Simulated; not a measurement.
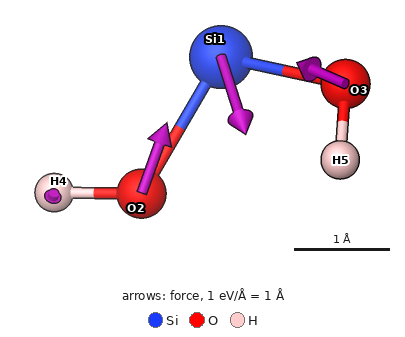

Starting geometry of SiH2O2 with the computed forces as purple arrows. The picture is a ball-and-stick view, seen at a tilt.

All numbers below come from an electronic-structure code, RKS PBE0-D4/def2-TZVP. (force threshold 0.005 eV/Å; at most 200 steps)

What follows when this structure is relaxed?

Answer. It isn't relaxed: the largest force vector, on Si1, is 1.09 eV/Å. The final displacements follow the starting forces only in part (cosine between the two patterns 0.35). The energy falls by 0.046 eV in 6 geometry steps. The largest force component goes from 1 to 0.0014 eV/Å. O2 moves most after the best rigid fit: 0.12 Å. By element the largest moves are O 0.12 Å, H 0.10 Å, Si 0.03 Å. Near-neighbour distances that change, for instance: Si1–O2 1.693 → 1.663 Å, Si1–O3 1.669 → 1.642 Å. Among the angles between lasting bonds that change: Si1–O3–H5 115.2° → 117.5°.

The PBE0-D4/def2-TZVP relaxation behind this (5 atoms in its input) needed 9.5 s (wall time) on 2 threads of Arm Neoverse V1. Command: `dft run in.yaml --threads 2 --pin off --events-out ev --progress --plain --max-ram 4352MiB`. The host was shared, and the program was a development build.
